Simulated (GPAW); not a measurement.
# BiSb: electron bands

A single layer of BiSb with a rectangular cell, 2.9 Å from its lowest to its highest nuclei, a = 4.710 Å and b = 4.397 Å in the plane. The bands below were calculated in GPAW with the LDA functional (a plane-wave cutoff of 450 eV). Dots are the computed points. Zero is the top of the valence band.

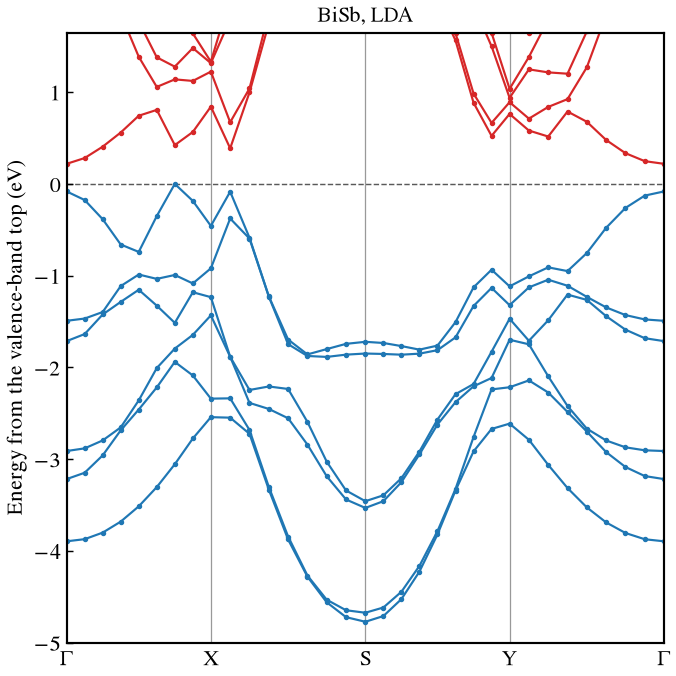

## Questions

1. Where on the path does the valence band peak?
2. Where does the lowest empty state lie?
3. Is the gap on this path direct, and how large is it?

## Answers

1. Between X and Γ (about 25 % of the way from X).
2. At Γ.
3. Indirect, 0.22 eV; the smallest vertical gap is 0.30 eV.

Spin–orbit coupling is left out.

Wall times in the study that this comes from, which may hold more runs than are used here (GPAW, LDA, BiSb, 4 atoms, cutoff 450 eV), all on 8 MPI ranks of Arm Neoverse V2, shared host:

| run | k-mesh | wall time |
| --- | --- | --- |
| SCF | 8×8×1 | 31 s |
| bands | – | 34 s |

Each time is that of one step. Some steps read the files of earlier runs, which need not all be listed here.
